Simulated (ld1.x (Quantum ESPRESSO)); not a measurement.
**Mn: generating and testing a PAW potential**

Do these settings give a usable potential? It is generated, then checked for transferability, scattering, ghosts and hardness.

Program: ld1.x (Quantum ESPRESSO) 7.5. Reference atom: LDA (PW92), scalar-relativistic, spherical and spin-unpolarised. All values are calculated.

## (1) The design

The settings as typed:

| Quantity | Value |
| --- | --- |
| element | manganese (Mn, Z = 25) |
| type | PAW |
| frozen core | [Ne] |
| valence charge | 15 |
| reference configuration | 3s2 3p6 3d5 4s2 4p0 |
| partial waves | 3s (bound): rcut 1.20, rcutus 1.50 bohr; 4s (bound): rcut 1.20, rcutus 1.50 bohr; 3p (bound): rcut 1.30, rcutus 1.75 bohr; 4p (bound, empty): rcut 1.30, rcutus 1.75 bohr; 3d (bound): rcut 1.05, rcutus 1.30 bohr; 3d channel at 2.65 Ry: rcut 1.05, rcutus 1.30 bohr |
| local potential | all-electron potential smoothed inside 1.60 bohr (lloc = -1) |
| core correction | Bessel-smoothed model core inside 0.85 bohr |
| augmentation charge | PSQ, inside the norm-conserving radii |

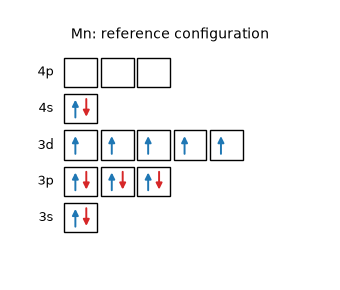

The outer shells as boxes. The arrows follow Hund's rule for the drawing; the calculation itself is spin-unpolarised.

An earlier all-electron run gives the scale for the radii.

All-electron outer shells of the reference configuration (LDA (PW92), scalar-relativistic, ld1.x):

```tsv
shell	level (eV)	outermost node (bohr)	outermost maximum (bohr)
2s	-742.20	0.08	0.23
2p	-629.76	–	0.19
3s	-85.41	0.34	0.74
3p	-54.49	0.31	0.75
3d	-7.01	–	0.75
4s	-5.28	1.06	2.47
4p	-1.47	1.16	3.38
```

## (2) The generation run

The input, Mn.in:

```
 &input
   title='Mn', zed=25., rel=1, dft='PW', iswitch=3,
   config='[Ar] 3d5 4s2 4p0',
   nld=3, rlderiv=1.90, eminld=-8.0, emaxld=5.0, deld=0.04
 /
 &inputp
   pseudotype=3, lpaw=.true., tm=.true., lloc=-1, rcloc=1.60,
   nlcc=.true., new_core_ps=.true., rcore=0.85,
   which_augfun='PSQ', rmatch_augfun_nc=.true.,
   file_pseudopw='Mn.UPF', file_wfcaegen='ae.wfc', file_wfcncgen='nc.wfc', file_beta='beta', file_chi='chi', file_wfcusgen='us.wfc'
 /
6
3S  1  0   2.00   0.00  1.20  1.50  0.0
4S  2  0   2.00   0.00  1.20  1.50  0.0
3P  2  1   6.00   0.00  1.30  1.75  0.0
4P  3  1   0.00   0.00  1.30  1.75  0.0
3D  3  2   5.00   0.00  1.05  1.30  0.0
3D  3  2   0.00   2.65  1.05  1.30  0.0
 &test
   configts(1)='3s2 3p6 3d5 4s2 4p0'
 /
```

On the command line:

```
ld1.x < Mn.in > Mn.out
```

Output in Mn.out (without the banner and most projector matrices):

```text
     Program LD1 v.7.5
     --------------------------- All-electron run ----------------------------

     Mn
     scalar relativistic calculation

     atomic number is 25.00
     dft =PW   lsd =0 sic =0 latt =0  beta=0.20 tr2=1.0E-14
     Exchange-correlation= PW
                           (   1   4   0   0   0   0   0)
     mesh =1187 r(mesh) = 100.09544 a.u. xmin = -7.00 dx = 0.01250
     1 Ry =  13.60569312 eV, c = 137.03599908

     n l     nl                  e(Ry)          e(Ha)          e(eV)
     1 0     1S 1( 2.00)      -471.4646      -235.7323     -6414.6023
     2 0     2S 1( 2.00)       -54.5507       -27.2753      -742.1997
     2 1     2P 1( 6.00)       -46.2867       -23.1433      -629.7626
     3 0     3S 1( 2.00)        -6.2773        -3.1387       -85.4073
     3 1     3P 1( 6.00)        -4.0049        -2.0025       -54.4897
     3 2     3D 1( 5.00)        -0.5152        -0.2576        -7.0091
     4 0     4S 1( 2.00)        -0.3883        -0.1941        -5.2828
     4 1     4P 1( 0.00)        -0.1081        -0.0540        -1.4703

     final scf error:  1.7E-15 reached in  31 iterations

     Etot =   -2312.282994 Ry,   -1156.141497 Ha,  -31460.212834 eV

     Ekin =    2336.655913 Ry,    1168.327956 Ha,   31791.823283 eV
     Encl =   -5524.265963 Ry,   -2762.132982 Ha,  -75161.467427 eV
     Eh   =     974.776183 Ry,     487.388092 Ha,   13262.505612 eV
     Exc  =     -99.449127 Ry,     -49.724563 Ha,   -1353.074302 eV

     normalization and overlap integrals

     s(1S/1S) =  1.000000  <r> =   0.0610  <r2> =    0.0050  r(max) =   0.0400
     s(2S/2S) =  1.000000  <r> =   0.2801  <r2> =    0.0927  r(max) =   0.2331
     s(2P/2P) =  1.000000  <r> =   0.2474  <r2> =    0.0753  r(max) =   0.1885
     s(3S/3S) =  1.000000  <r> =   0.8532  <r2> =    0.8413  r(max) =   0.7361
     s(3P/3P) =  1.000000  <r> =   0.9054  <r2> =    0.9685  r(max) =   0.7547
     s(3D/3D) =  1.000000  <r> =   1.2224  <r2> =    2.0235  r(max) =   0.7547
     s(4S/4S) =  1.000000  <r> =   3.0688  <r2> =   10.9442  r(max) =   2.4747
     s(4P/4P) =  1.000000  <r> =   4.4068  <r2> =   23.2062  r(max) =   3.3825

     ------------------------ End of All-electron run ------------------------

     --------------------- Generating PAW atomic setup --------------------

      Generating local potential from pseudized AE potential:
      Matching radius rcloc =   1.6000

      Local pseudo, rcloc= 1.618 Estimated cut-off energy=     9.44 Ry

      Computing core charge for nlcc:

       r > 0.86 : true rho core
      Core charge pseudized with two Bessel functions
      Integrated core pseudo-charge :   0.41
      Wfc-us  3S rcutus= 1.501  Estimated cut-off energy=    24.36 Ry
      Wfc-us  4S rcutus= 1.501  Estimated cut-off energy=    50.17 Ry
      Wfc-us  3P rcutus= 1.744  Estimated cut-off energy=    28.36 Ry
      Wfc-us  4P rcutus= 1.744  Estimated cut-off energy=    53.88 Ry
      Wfc-us  3D rcutus= 1.292  Estimated cut-off energy=    68.55 Ry
      Wfc-us  3D rcutus= 1.292  Estimated cut-off energy=   110.82 Ry

     Required augmentation: PSQ   radius:    1.750000

     Q pseudized with Bessel functions
     Expected ecutrho=     380.2235 due to l1=  2   l2=  2

     Estimated PAW energy = -281.456146 Ryd

     The PAW screened D coefficients
    -0.13669     1.23765     0.00000     0.00000     0.00000     0.00000
     1.23765     0.34644     0.00000     0.00000     0.00000     0.00000
     0.00000     0.00000    -3.35698    -0.16600     0.00000     0.00000
     0.00000     0.00000    -0.16600    -0.60891     0.00000     0.00000
     0.00000     0.00000     0.00000     0.00000    -2.38444    -1.73738
     0.00000     0.00000     0.00000     0.00000    -1.73738    -1.67775

     The PAW descreened D coefficients (US)
    -2.90867    -1.13415     0.00000     0.00000     0.00000     0.00000
    -1.13415    -1.36027     0.00000     0.00000     0.00000     0.00000
     0.00000     0.00000     1.41445    -0.70809     0.00000     0.00000
     0.00000     0.00000    -0.70809    -2.77683     0.00000     0.00000
     0.00000     0.00000     0.00000     0.00000    -0.12086     0.05304
     0.00000     0.00000     0.00000     0.00000     0.05304    -0.43241

     ------------------- End of pseudopotential generation -------------------

     [... the all-electron block is printed once more ...]


     Computing logarithmic derivative in   1.89154
     Computing logarithmic derivative in   1.89154
     Computing the partial wave expansion
     R is outside the sphere for l=    0 j= 0.00
     R is outside the sphere for l=    0 j= 0.00
     R is outside the sphere for l=    1 j= 0.00
     R is outside the sphere for l=    1 j= 0.00
     R is outside the sphere for l=    2 j= 0.00
     R is outside the sphere for l=    2 j= 0.00

     ---------------------- Testing the pseudopotential ----------------------

     Mn
     scalar relativistic calculation

     atomic number is 25.00   valence charge is 15.00
     dft = SLA  PW   NOGX NOGC   lsd =0 sic =0 latt =0  beta=0.20 tr2=1.0E-14
     mesh =1187 r(mesh) = 100.09544 xmin = -7.00 dx = 0.01250

     n l     nl             e AE (Ry)        e PS (Ry)    De AE-PS (Ry)
     1 0     3S   1( 2.00)       -6.27732       -6.27750        0.00018
     2 1     3P   1( 6.00)       -4.00492       -4.00561        0.00069
     3 2     3D   1( 5.00)       -0.51516       -0.51565        0.00049
     2 0     4S   1( 2.00)       -0.38828       -0.38839        0.00011
     3 1     4P   1( 0.00)       -0.10807       -0.10773       -0.00034

     eps = 2.9E-17  iter = 16

     Etot =   -2312.282994 Ry,   -1156.141497 Ha,  -31460.212834 eV
     Etotps =  -281.456139 Ry,    -140.728070 Ha,   -3829.405862 eV

     Ekin =     238.802476 Ry,     119.401238 Ha,    3249.073208 eV
     Encl =    -595.957715 Ry,    -297.978858 Ha,   -8108.417787 eV
     Ehrt =     175.149195 Ry,      87.574598 Ha,    2383.026199 eV
     Ecxc =     -99.450096 Ry,     -49.725048 Ha,   -1353.087482 eV
     (Ecc =      -0.473881 Ry,      -0.236940 Ha,      -6.447473 eV)

     ---------------------- End of pseudopotential test ----------------------
```

Wall time 1.4 s (1 thread of Neoverse-V2, shared host). This counts the later configuration tests of the new file too.

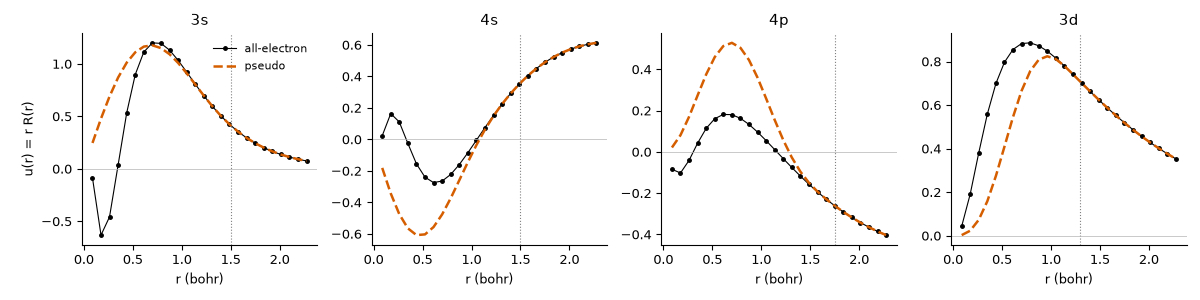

All-electron and pseudo partial waves (3s, 4s, 4p, 3d), with the matching radii dotted. The curves join 26 sampled radii, too few to resolve the innermost nodes.

## (3) Transferability test

The input, Mn.test.in:

```
 &input
   title='Mn', zed=25., rel=1, dft='PW', iswitch=2,
   config='[Ar] 3d5 4s2 4p0'
 /
 &test
   file_pseudo='Mn.UPF', nconf=10,
   configts(1)='3s2 3p6 3d5 4s2 4p0',
   configts(2)='3s2 3p6 3d5 4s1 4p0',
   configts(3)='3s2 3p6 3d5 4s0 4p0',
   configts(4)='3s2 3p6 3d4 4s0 4p0',
   configts(5)='3s2 3p6 3d6 4s0 4p0',
   configts(6)='3s2 3p6 3d5 4s1 4p1',
   configts(7)='3s2 3p6 3d4 4s2 4p1',
   configts(8)='3s2 3p5 3d5 4s2 4p0',
   configts(9)='3s2 3p6 3d5 4s2 4p0', lsdts(9)=1,
   configts(10)='3s2 3p6 3d5 4s1 4p0', lsdts(10)=1
 /
```

On the command line:

```
ld1.x < Mn.test.in > Mn.test.out
```

Mn.test.out, the pseudopotential blocks:

```text
     ---------------------- Testing the pseudopotential ----------------------

     Mn
     scalar relativistic calculation

     atomic number is 25.00   valence charge is 15.00
     dft =SLA  PW   NOGX NOGC   lsd =0 sic =0 latt =0  beta=0.20 tr2=1.0E-14
     mesh =1187 r(mesh) = 100.09544 xmin = -7.00 dx = 0.01250

     n l     nl             e AE (Ry)        e PS (Ry)    De AE-PS (Ry)
     1 0     3S   1( 2.00)       -6.27732       -6.27750        0.00018
     2 1     3P   1( 6.00)       -4.00492       -4.00561        0.00069
     3 2     3D   1( 5.00)       -0.51516       -0.51565        0.00049
     2 0     4S   1( 2.00)       -0.38828       -0.38839        0.00011
     3 1     4P   1( 0.00)       -0.10807       -0.10773       -0.00034

     eps = 2.0E-17  iter = 16

     Etot =   -2312.282994 Ry,   -1156.141497 Ha,  -31460.212834 eV
     Etotps =  -281.456139 Ry,    -140.728070 Ha,   -3829.405861 eV

     Ekin =     238.802476 Ry,     119.401238 Ha,    3249.073208 eV
     Encl =    -595.957715 Ry,    -297.978858 Ha,   -8108.417787 eV
     Ehrt =     175.149195 Ry,      87.574598 Ha,    2383.026199 eV
     Ecxc =     -99.450096 Ry,     -49.725048 Ha,   -1353.087482 eV
     (Ecc =      -0.473881 Ry,      -0.236940 Ha,      -6.447473 eV)

     ---------------------- End of pseudopotential test ----------------------

     ---------------------- Testing the pseudopotential ----------------------

     Mn
     [...]
     n l     nl             e AE (Ry)        e PS (Ry)    De AE-PS (Ry)
     1 0     3S   1( 2.00)       -6.88757       -6.88286       -0.00471
     2 1     3P   1( 6.00)       -4.61578       -4.59648       -0.01930  !
     3 2     3D   1( 5.00)       -1.11826       -1.10391       -0.01436  !
     2 0     4S   1( 1.00)       -0.89400       -0.89273       -0.00127
     3 1     4P   1( 0.00)       -0.54310       -0.56568        0.02258  !

     eps = 2.5E-15  iter = 18

     Etot =   -2311.647476 Ry,   -1155.823738 Ha,  -31451.566162 eV
     Etotps =  -280.824554 Ry,    -140.412277 Ha,   -3820.812698 eV
     dEtot_ae =       0.635519 Ry
     dEtot_ps =       0.631586 Ry,   Delta E=       0.003933 Ry

     [...]
     ---------------------- End of pseudopotential test ----------------------

     ---------------------- Testing the pseudopotential ----------------------

     Mn
     [...]
     n l     nl             e AE (Ry)        e PS (Ry)    De AE-PS (Ry)
     1 0     3S   1( 2.00)       -7.59333       -7.59227       -0.00106
     2 1     3P   1( 6.00)       -5.32158       -5.32115       -0.00043
     3 2     3D   1( 5.00)       -1.80966       -1.80924       -0.00042
     2 0     4S   1( 0.00)       -1.43895       -1.45191        0.01296  !
     3 1     4P   1( 0.00)       -1.02183       -1.02087       -0.00096

     eps = 5.6E-15  iter = 11

     Etot =   -2310.481058 Ry,   -1155.240529 Ha,  -31435.696246 eV
     Etotps =  -279.653988 Ry,    -139.826994 Ha,   -3804.886348 eV
     dEtot_ae =       1.801936 Ry
     dEtot_ps =       1.802151 Ry,   Delta E=      -0.000215 Ry

     [...]
     ---------------------- End of pseudopotential test ----------------------

     ---------------------- Testing the pseudopotential ----------------------

     Mn
     [...]
     n l     nl             e AE (Ry)        e PS (Ry)    De AE-PS (Ry)
     1 0     3S   1( 2.00)       -8.92342       -8.92708        0.00366
     2 1     3P   1( 6.00)       -6.63290       -6.63479        0.00189
     3 2     3D   1( 4.00)       -3.04968       -3.05138        0.00170
     2 0     4S   1( 0.00)       -2.21712       -2.27743        0.06031  !
     3 1     4P   1( 0.00)       -1.71334       -1.72385        0.01051  !

     eps = 3.6E-15  iter = 11

     Etot =   -2308.069150 Ry,   -1154.034575 Ha,  -31402.880565 eV
     Etotps =  -277.241582 Ry,    -138.620791 Ha,   -3772.063888 eV
     dEtot_ae =       4.213844 Ry
     dEtot_ps =       4.214557 Ry,   Delta E=      -0.000713 Ry

     [...]
     ---------------------- End of pseudopotential test ----------------------

     ---------------------- Testing the pseudopotential ----------------------

     Mn
     [...]
     n l     nl             e AE (Ry)        e PS (Ry)    De AE-PS (Ry)
     1 0     3S   1( 2.00)       -6.51097       -6.50780       -0.00316
     2 1     3P   1( 6.00)       -4.25094       -4.25022       -0.00072
     3 2     3D   1( 6.00)       -0.80881       -0.80827       -0.00054
     2 0     4S   1( 0.00)       -0.77990       -0.77746       -0.00244
     3 1     4P   1( 0.00)       -0.45848       -0.45670       -0.00179

     eps = 2.0E-15  iter = 13

     Etot =   -2311.767823 Ry,   -1155.883912 Ha,  -31453.203574 eV
     Etotps =  -280.940147 Ry,    -140.470074 Ha,   -3822.385428 eV
     dEtot_ae =       0.515171 Ry
     dEtot_ps =       0.515992 Ry,   Delta E=      -0.000821 Ry

     [...]
     ---------------------- End of pseudopotential test ----------------------

     ---------------------- Testing the pseudopotential ----------------------

     Mn
     [...]
     n l     nl             e AE (Ry)        e PS (Ry)    De AE-PS (Ry)
     1 0     3S   1( 2.00)       -6.39628       -6.36757       -0.02871  !
     2 1     3P   1( 6.00)       -4.12400       -4.08940       -0.03460  !
     3 2     3D   1( 5.00)       -0.62948       -0.60080       -0.02867  !
     2 0     4S   1( 1.00)       -0.46169       -0.46635        0.00466
     3 1     4P   1( 1.00)       -0.16458       -0.16568        0.00109

     eps = 4.8E-15  iter = 25

     Etot =   -2311.994649 Ry,   -1155.997324 Ha,  -31456.289693 eV
     Etotps =  -281.180368 Ry,    -140.590184 Ha,   -3825.653804 eV
     dEtot_ae =       0.288345 Ry
     dEtot_ps =       0.275771 Ry,   Delta E=       0.012574 Ry

     [...]
     ---------------------- End of pseudopotential test ----------------------
```

4 tests gave no usable energy difference (3s2 3p6 3d4 4s2 4p1; 3s2 3p5 3d5 4s2 4p0); the test run stopped with "negative rho".

Excitation and ionisation energies from 3s2 3p6 3d5 4s2 4p0, with the error of the potential.

```csv
valence configuration,charge,ΔE all-electron (eV),error AE − PS (meV)
3s2 3p6 3d5 4s1 4p0,+1,8.647,+54
3s2 3p6 3d5 4s0 4p0,+2,24.517,-2.9
3s2 3p6 3d4 4s0 4p0,+3,57.332,-9.7
3s2 3p6 3d6 4s0 4p0,+1,7.009,-11
3s2 3p6 3d5 4s1 4p1,0,3.923,+171
```

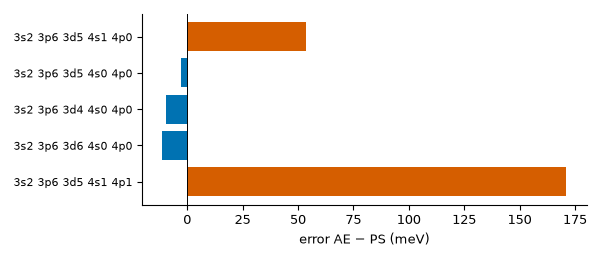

Error of the potential in each test configuration.

## (4) Scattering by logarithmic derivatives

Taken from the files of the generation run. The phase is arctan(r·u′/u) with u = r·R, unwrapped, with energies in Ry. A pole is an energy at which the radial function vanishes at the test radius. The pseudo phase is shifted by a multiple of π to meet the all-electron one at the reference energy. Levels narrower than the energy grid can be missing from the poles. Left out: s, where the overlap operator is not positive , so their phases aren't trusted. The last column is the largest difference on the grid between −1 and +1 Ry.

```tsv
channel	radius (bohr)	reference (Ry)	poles AE	poles PS	window around the reference with phases within 0.05 rad (Ry)	largest difference near zero (rad)
p	1.89	-0.11	-3.75	-3.75	below 1.8	0.002
d	1.89	-0.52	0.10	0.10	the whole range	0.002
```

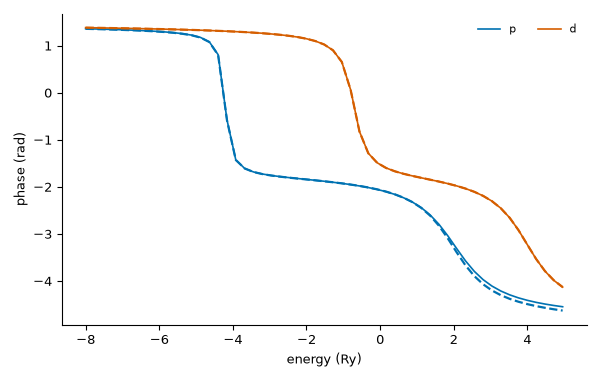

Phases by channel: all-electron solid, pseudo dashed.

## (5) Plane-wave convergence, by spherical Bessel functions

This step uses the generator's waves and projectors in a separate script. Basis: spherical Bessel functions vanishing at 20 bohr, q² up to the cutoff; potential fixed at the reference.

No cutoffs are read. The overlap operator is not positive in s (lowest eigenvalue -25.773), so the test is not defined there. The ghost test is not conclusive.

## (6) What came out

```
                                                quantity                                                 value
                                                 cutoffs                                        not determined
                                            bound ghosts                                        not determined
                            largest test error (AE − PS)  +171 meV, for 3s2 3p6 3d5 4s1 4p1 (4 tests unsolved)
largest phase difference near zero energy, channels read                                             0.002 rad
         lowest eigenvalue of the overlap (Bessel basis)                                           -25.773 (s)
               density cutoff estimated by the generator                                                380 Ry
```

The overlap operator is not positive definite in s, so a plane-wave run would break down once the basis is large enough. By total energies transferability is poor: the largest error is 171 meV on 3.9 eV, for 3s2 3p6 3d5 4s1 4p1. The test run broke off, so later configurations gave nothing; the verdict rests on few tests. No cutoffs are read. Ghosts could not be judged. Near zero energy the phases of the channels with partial waves that could be evaluated agree within 0.002 rad.
